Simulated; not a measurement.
# Band gap in an electric field: WSi₂N₄ bilayer, AB

Runs of a WSi₂N₄ bilayer, AB, by PBE; each point is a run of its own. Spin–orbit coupling is left out.

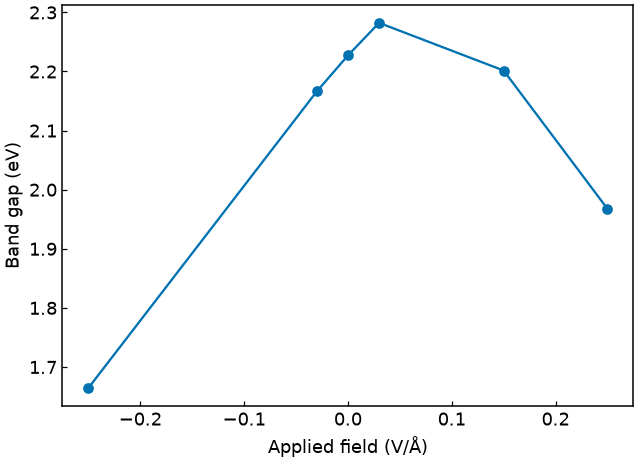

Without a field the gap is 2.23 eV; at -0.25 V/Å it is 1.66 eV.

Unless a measurement is named, the values are calculated.

Wall times in the study that this comes from, which may hold more runs than are used here (PBE-D4, Si2WN4, 14 atoms, k-mesh 18×18×1, cutoff 420 eV), all on 4 threads of Intel Xeon 6975P-C (Granite Rapids), shared host:

| run | runs | wall time |
| --- | --- | --- |
| SCF, bands and DOS | 2 | 41 to 42 s each |
| SCF and bands | 4 | 16 to 18 s each |
